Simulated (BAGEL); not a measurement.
**ROHF/6-31G(d) (density fitting with qzvpp-jkfit, spherical functions) run of CH3O2Si (SMILES O=CO[SiH2])**

Aim: the energy change on altering one bond length of CH3O2Si at ROHF/6-31G* (density fitting with qzvpp-jkfit, spherical functions), from 2 runs. 

Program for the calculation: BAGEL 1.2.2.

2 further runs of the same task are left out: 1 that didn't finish, 1 set aside as unsound or not needed. Runs told in other sessions of the task aren't counted.

## (1) The molecule

The species is CH3O2Si (7 atoms), meant as a doublet with charge 0. As SMILES, `O=CO[SiH2]`. Geometry: relaxed at GFN2-xTB.

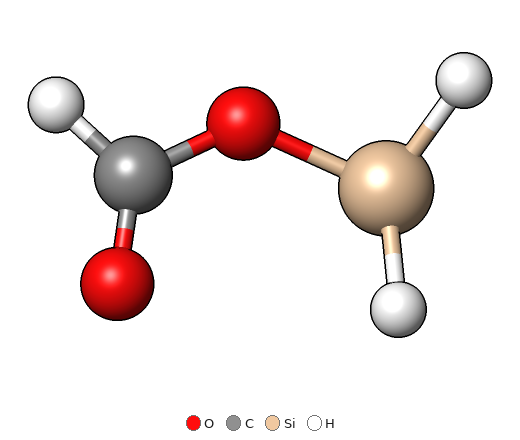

Viewed from a chosen angle; oxygen red, carbon grey, silicon light orange, hydrogen white.

## (2) A single-point energy at ROHF/6-31G(d) (density fitting with qzvpp-jkfit, spherical functions)

Contents of calc.json:

```json
{ "bagel" : [

{
  "title" : "molecule",
  "basis" : "6-31gs.json",
  "df_basis" : "qzvpp-jkfit",
  "angstrom" : true,
  "geometry" : [
    { "atom" : "O", "xyz" : [    0.669190,   -1.734920,   -0.024860 ] },
    { "atom" : "C", "xyz" : [    0.938340,   -0.717110,    0.550080 ] },
    { "atom" : "O", "xyz" : [    0.247660,    0.397790,    0.484870 ] },
    { "atom" : "Si", "xyz" : [   -1.169050,    0.729380,   -0.300460 ] },
    { "atom" : "H", "xyz" : [    1.809760,   -0.598360,    1.216200 ] },
    { "atom" : "H", "xyz" : [   -0.978850,    2.136040,   -0.584680 ] },
    { "atom" : "H", "xyz" : [   -1.517050,   -0.212810,   -1.341150 ] }
  ]
},
{ "title" : "rohf", "nopen" : 1 },
{ "title" : "print", "file" : "orbitals.molden", "orbitals" : true }

]}
```

The basis set 6-31G* is read from a file made from the Basis Set Exchange's data (not shown).

Launch:

```bash
$ BAGEL_NUM_THREADS=1 BAGEL calc.json > calc.out
```

Output:

```text
* using 1 threads per process

  ===============================================================
  ===============================================================

  *** Geometry ***

  { "atom" : "O", "xyz" : [      1.264586,     -3.278524,     -0.046979 ] },
  { "atom" : "C", "xyz" : [      1.773206,     -1.355142,      1.039501 ] },
  { "atom" : "O", "xyz" : [      0.468010,      0.751714,      0.916272 ] },
  { "atom" : "Si", "xyz" : [     -2.209184,      1.378328,     -0.567787 ] },
  { "atom" : "H", "xyz" : [      3.419951,     -1.130737,      2.298285 ] },
  { "atom" : "H", "xyz" : [     -1.849758,      4.036531,     -1.104885 ] },
  { "atom" : "H", "xyz" : [     -2.866809,     -0.402153,     -2.534406 ] },

  Number of auxiliary basis functions:      411

  Since a DF basis is specified, we compute 2- and 3-index integrals:
    o Being stored without compression. Storage requirement is 0.014 GB

  Number of basis functions:       66
  Number of electrons      :       39

    * METHOD: MOLECULE                             0.25

  *** Open-shell HF ***

  === Nuclear Repulsion ===
   154.7860994900

      * DIIS with orbital gradients will be used.

  === ROHF iteration (6-31gs.json) ===
      0       -477.99074404          0.05143778           0.10
      1       -478.14952577          0.03563888           0.10
      2       -478.20130366          0.02442646           0.11
      3       -478.24334037          0.00194748           0.10
      4       -478.24401400          0.00105727           0.10
      5       -478.24425378          0.00032951           0.10
      6       -478.24430878          0.00011540           0.10
      7       -478.24432423          0.00004830           0.11
      8       -478.24432792          0.00001036           0.11
      9       -478.24432993          0.00000677           0.11
     10       -478.24432977          0.00000229           0.11
     11       -478.24432981          0.00000120           0.11
     12       -478.24432973          0.00000046           0.11
     13       -478.24432973          0.00000017           0.11
     14       -478.24432971          0.00000009           0.11
     15       -478.24432971          0.00000003           0.10
     16       -478.24432971          0.00000002           0.11
     17       -478.24432971          0.00000001           0.11
    * SCF iteration converged.

    * S^2 (ROHF) is 0.7500

    * Permanent dipole moment:
           (    0.099560,    -0.791259,    -0.167154) a.u.

    * METHOD: ROHF                                 2.08

    * METHOD: PRINT                                0.01

  ===============================================================
```

Run time: 2.5 s. Hardware: 1 thread of Arm Neoverse N1, shared host; peak memory 0.084 GiB.

## (3) The distorted shape, same level

Contents of input.json:

```json
{ "bagel" : [

{
  "title" : "molecule",
  "basis" : "6-31gs.json",
  "df_basis" : "qzvpp-jkfit",
  "angstrom" : true,
  "geometry" : [
    { "atom" : "O", "xyz" : [    1.377533,   -1.900712,    0.367798 ] },
    { "atom" : "C", "xyz" : [    1.646683,   -0.882902,    0.942738 ] },
    { "atom" : "O", "xyz" : [    0.956003,    0.231998,    0.877528 ] },
    { "atom" : "Si", "xyz" : [   -1.169050,    0.729380,   -0.300460 ] },
    { "atom" : "H", "xyz" : [    2.518103,   -0.764152,    1.608858 ] },
    { "atom" : "H", "xyz" : [   -0.978850,    2.136040,   -0.584680 ] },
    { "atom" : "H", "xyz" : [   -1.517050,   -0.212810,   -1.341150 ] }
  ]
},
{
  "title" : "rohf",
  "charge" : 0,
  "nopen" : 1
},
{
  "title" : "print",
  "file" : "orbitals.molden",
  "orbitals" : true
}

]}
```

The basis set 6-31G* is read from a file made from the Basis Set Exchange's data (not shown).

Launch:

```bash
$ BAGEL_NUM_THREADS=1 BAGEL input.json > input.out
```

Output:

```text
* using 1 threads per process

  ===============================================================
  ===============================================================

  *** Geometry ***

  { "atom" : "O", "xyz" : [      2.603160,     -3.591825,      0.695037 ] },
  { "atom" : "C", "xyz" : [      3.111780,     -1.668443,      1.781517 ] },
  { "atom" : "O", "xyz" : [      1.806584,      0.438413,      1.658288 ] },
  { "atom" : "Si", "xyz" : [     -2.209184,      1.378328,     -0.567787 ] },
  { "atom" : "H", "xyz" : [      4.758525,     -1.444038,      3.040301 ] },
  { "atom" : "H", "xyz" : [     -1.849758,      4.036531,     -1.104885 ] },
  { "atom" : "H", "xyz" : [     -2.866809,     -0.402153,     -2.534406 ] },

  Number of auxiliary basis functions:      411

  Since a DF basis is specified, we compute 2- and 3-index integrals:
    o Being stored without compression. Storage requirement is 0.014 GB

  Number of basis functions:       66
  Number of electrons      :       39

    * METHOD: MOLECULE                             0.25

  *** Open-shell HF ***

  === Nuclear Repulsion ===
   133.9184360051

      * DIIS with orbital gradients will be used.

  === ROHF iteration (6-31gs.json) ===
      0       -477.82904890          0.05521600           0.10
      1       -478.00708973          0.04119668           0.10
      2       -478.07583525          0.02899812           0.10
      3       -478.14005270          0.00205131           0.10
      4       -478.14128179          0.00134501           0.10
      5       -478.14188555          0.00055492           0.10
      6       -478.14212958          0.00029745           0.10
      7       -478.14223312          0.00016805           0.10
      8       -478.14227697          0.00006038           0.10
      9       -478.14228128          0.00002809           0.10
     10       -478.14227911          0.00001435           0.10
     11       -478.14227844          0.00000567           0.10
     12       -478.14227777          0.00000304           0.10
     13       -478.14227768          0.00000148           0.11
     14       -478.14227772          0.00000062           0.10
     15       -478.14227773          0.00000035           0.10
     16       -478.14227774          0.00000018           0.10
     17       -478.14227775          0.00000012           0.10
     18       -478.14227775          0.00000006           0.10
     19       -478.14227775          0.00000003           0.10
     20       -478.14227775          0.00000001           0.10
     21       -478.14227775          0.00000001           0.10
    * SCF iteration converged.

    * S^2 (ROHF) is 0.7500

    * Permanent dipole moment:
           (    1.858165,    -1.572367,     0.704248) a.u.

    * METHOD: ROHF                                 2.41

    * METHOD: PRINT                                0.01

  ===============================================================
```

Wall time 2.9 s (1 thread of Arm Neoverse N1, shared host); peak memory 0.085 GiB.

## (4) Summary of results

At ROHF/6-31G* (density fitting with qzvpp-jkfit, spherical functions):

| quantity | value |
| --- | --- |
| first shape: total energy | -478.24433 Eh |
| first shape: dipole moment | 2.07 D |
| first shape: ⟨S²⟩ | 0.750 |
| distorted shape: total energy | -478.14228 Eh |
| distorted shape: dipole moment | 6.44 D |
| distorted shape: ⟨S²⟩ | 0.750 |
| energy change with the O3–Si4 bond stretched from 1.653 to 2.480 Å | 2.777 eV |

With the O3–Si4 bond stretched from 1.653 to 2.480 Å the energy rises by 2.78 eV (64 kcal/mol). The first shape isn't relaxed at this level, so the change isn't measured from a minimum.
